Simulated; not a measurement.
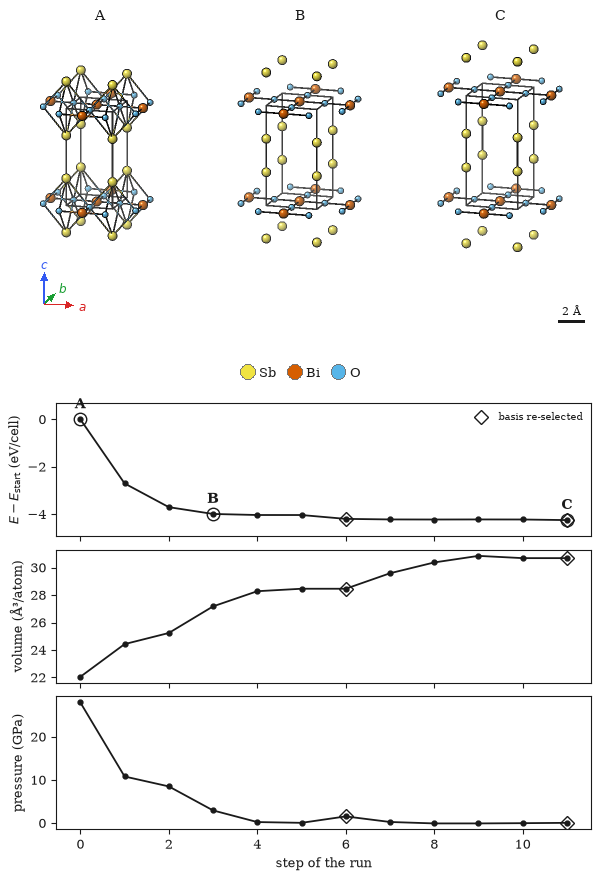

Frames of a relaxation of crystalline BiSb2O2 (a generated structure, set up in P4/mmm) (coarse preliminary run), marked on the history of the run. The picture is a ball-and-stick view of the cell of the calculation, seen from a free direction.

Computed with DFT PBE, scalar-relativistic, plane waves, PAW. (plane-wave cutoff 420 eV; k-point mesh 4 × 4 × 2; occupations gaussian; smearing width 0.1 eV; no spin polarisation; cell and atoms relaxed; force threshold 0.04 eV/Å; at most 70 steps)

What happens along the run?

Answer. The largest moves relative to the cell, 0.59 Å, are those of Sb atoms. Bi and O stay in place. The volume changes by +39.2 %, with a = b 3.766 → 4.177 Å (+10.9 %), c 7.774 → 8.794 Å (+13.1 %). Near-neighbour distances that change, for instance: O–Sb 2.869 → 3.690 Å, Sb–Sb 3.444 → 2.710 Å, Bi–O 1.883 → 2.089 Å. The space group stays P4/mmm (No. 123). After 9 accepted moves (11 points after the start) the energy has fallen by 4.248 eV per cell of the calculation. The largest force component goes from 2.9 to 0.015 eV/Å. The pressure goes from 27.95 to 0.06 GPa. The SCF was repeated twice at an unchanged geometry on a basis and grid sized afresh for the cell, which shifted the energy by 0.162 eV per cell of the calculation at most. Energy changes below include the shifts from bases selected anew. From step 0 to 3: Sb atoms move most (0.43 Å), volume +23.2 %, energy −3.990 eV per cell of the calculation. From step 3 to 11: Sb atoms move most (0.12 Å), volume +12.9 %, energy −0.259 eV per cell of the calculation.

```
step  E − E(0), meV/atom  largest force component, eV/Å  pressure, GPa  volume, Å³/atom                      note
   0                0.00                         2.8869          27.95           22.051                          
   1             -540.66                         1.9647          10.80           24.429                          
   2             -740.57                         0.4356           8.50           25.240                          
   3             -797.94                         0.0746           2.94           27.176                          
   4             -806.81                         0.0408           0.24           28.280                          
   5             -806.95                         0.0037           0.06           28.459                          
   6             -839.43                         0.0068           1.55           28.459  same geometry, new basis
   7             -844.15                         0.0309           0.26           29.586                          
   8             -844.79                         0.0312          -0.07           30.373                          
   9             -844.19                         0.0680          -0.07           30.852                          
  10             -844.64                         0.0161          -0.01           30.687                          
  11             -849.67                         0.0153           0.06           30.687  same geometry, new basis
```

Limits of the set-up: the k-point mesh may be coarse for a cell with partly filled bands; without a dispersion correction the spacing of layers or molecules that only dispersion holds together is unreliable.

Cost: the PBE cell relaxation behind this (5 atoms in its input) took 1.8 min (wall time) on one thread of Intel Xeon at 2.5 GHz (Skylake/Cascade Lake), with a peak memory of 0.45 GiB. Command: `dft run input.yaml --threads 1 --pin off --max-ram 2560MiB --backend cpu --events-out ev --progress --plain --runs-dir out`. The host was shared, and the program was a development build.
